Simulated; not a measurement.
System: ZrBr5, space group F-43m, 6 atoms in the cell.

Space group F-43m (No. 216). a = 8.582 Å, b = 8.582 Å, c = 8.582 Å, α = 90.00°, β = 90.00°, γ = 90.00°
| atom | site | symmetry | x | y | z |
| --- | --- | --- | --- | --- | --- |
| Zr | 4a | -43m | 0.0000 | 0.0000 | 0.0000 |
| Br | 4c | -43m | 0.2500 | 0.2500 | 0.2500 |
| Br | 16e | .3m | 0.6254 | 0.1254 | 0.1254 |

Computed with an electronic-structure code: DFT PBE, scalar-relativistic, plane waves, PAW, spin-polarised, 8×8×8 k mesh, Gaussian smearing of 0.1 eV.

What will the band structure look like? The path is Γ–X–U|K–Γ–L–W–X.

A metal: 4 spin-up and 3 spin-down bands cross the Fermi level along this path. Bands cross the Fermi level on every line of the path. At Γ the nearest levels lie 0.47 eV below and 0.22 eV above the Fermi level. 4 bands within 1.5 eV of the Fermi level are narrower than 0.3 eV along the path; they lie between 0.3 and 1.3 eV and signal localised states.

The structure is an invented one, so it need not be a known or stable phase. The starting guess was a poor one.

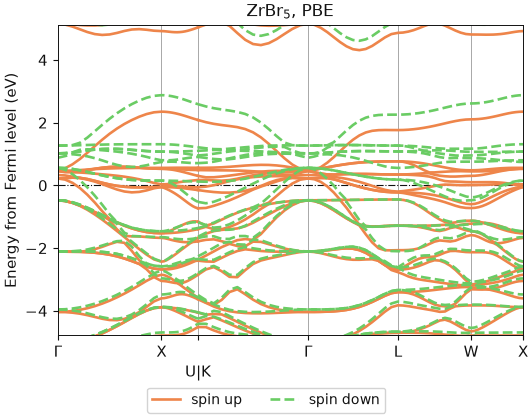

Band structure. Energies are counted from the Fermi level.

Time and hardware: the run behind this (6 atoms in its input, 2 SCF iterations) took 96 s (wall time) on one thread of Intel Xeon Platinum 8488C (Sapphire Rapids), with a peak memory of 0.81 GiB. The host was shared with other jobs. The program was a development build.
